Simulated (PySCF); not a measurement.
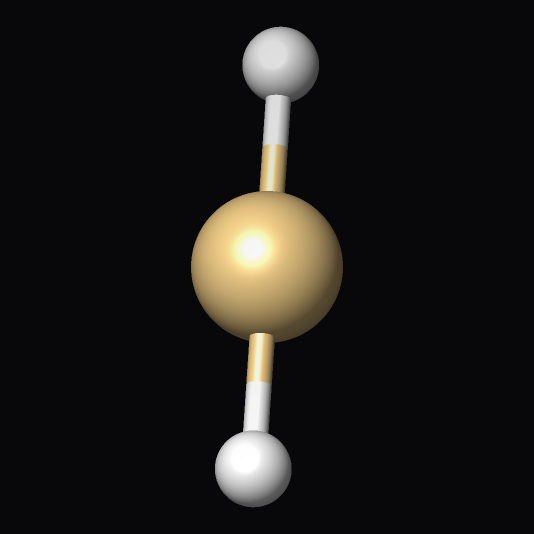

A ball-and-stick model of a molecule. Every bond is drawn as one stick, whatever its order. Colours: cadmium orange, hydrogen white.

Count the atoms of each element.

Answer. CdH2, 3 atoms: 1 cadmium and 2 hydrogen.

How many bonds of each kind are drawn?

Answer. 2 Cd–H. Sticks follow a distance rule.

Give the symmetry (Schoenflies symbol).

Answer. D∞h.

The parts below concern this one geometry. Atoms keep their numbers from picture to picture. Computed geometry: PBE/def2-TZVP with core potentials optimisation.

**Shape**

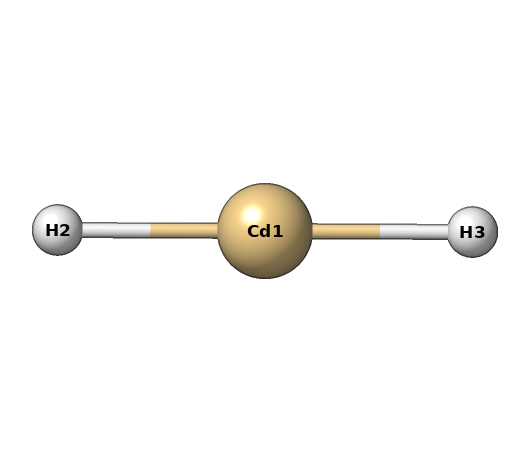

Atoms carry their numbers in the input.

What is the geometry at Cd1?

Answer. Cd1 has 2 neighbours (H2 at 1.68, H3 at 1.68 Å); the arrangement is linear.

**Charges**

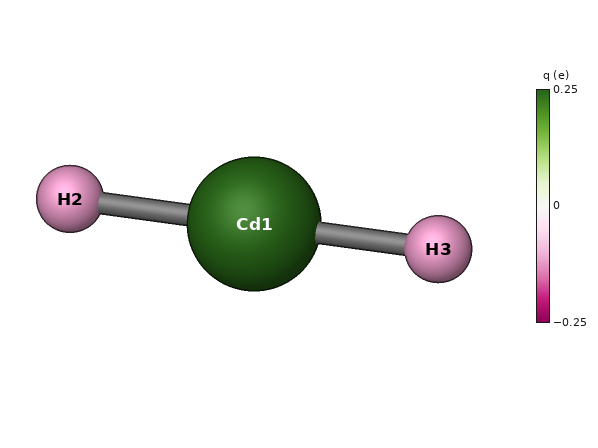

Atoms are coloured by their Mulliken charges. Level of theory: RKS-based PBE, Cd def2-TZVP with ECP28, H def2-TZVP; scalar-relativistic core potentials; density fitting (PySCF 2.14.0).

List the Mulliken charges.

```csv
atom,value (e)
Cd1,0.25
H2,−0.12
H3,−0.12
```

**Electronic properties**

Properties computed with RKS-based PBE, Cd def2-TZVP with ECP28, H def2-TZVP; scalar-relativistic core potentials; density fitting (PySCF 2.14.0).

What is the ideal-gas entropy at 298 K (rigid rotor, harmonic)?

Answer. 209.3 J/(mol K).

Give the HOMO energy (Kohn–Sham orbital) at this level.

Answer. −6.68 eV.

Estimate the mean static polarisability.

Answer. 32.0 bohr³.

What is the LUMO energy (Kohn–Sham orbital)?

Answer. −1.39 eV.

**Vibrations**

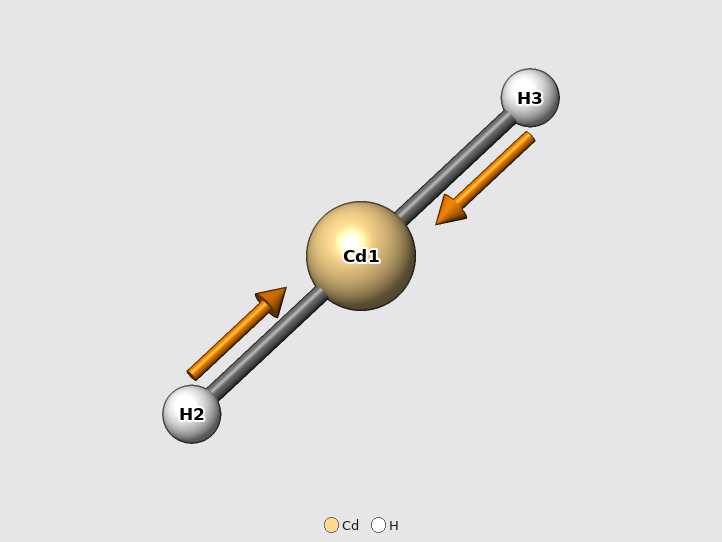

The arrows show one normal mode. Harmonic vibrations computed with RKS-based PBE, Cd def2-TZVP with ECP28, H def2-TZVP; scalar-relativistic core potentials; density fitting (PySCF 2.14.0) at a stationary point of the same level.

What kind of motion is it?

Answer. Mostly in-phase stretching of 2 Cd–H bonds.

At what wavenumber does it lie?

Answer. 1782 cm⁻¹, symmetry σg+ in D∞h, infrared intensity 0.0 km/mol; it is mode 4 of 4 counted from the lowest.

Mulliken values depend strongly on the basis set and can even reverse the polarity of a bond.

Timing: the PySCF run behind this (3 atoms in its input) took 5.6 s on 2 threads of Arm Neoverse V2. The host was shared with other jobs, which can slow a run.
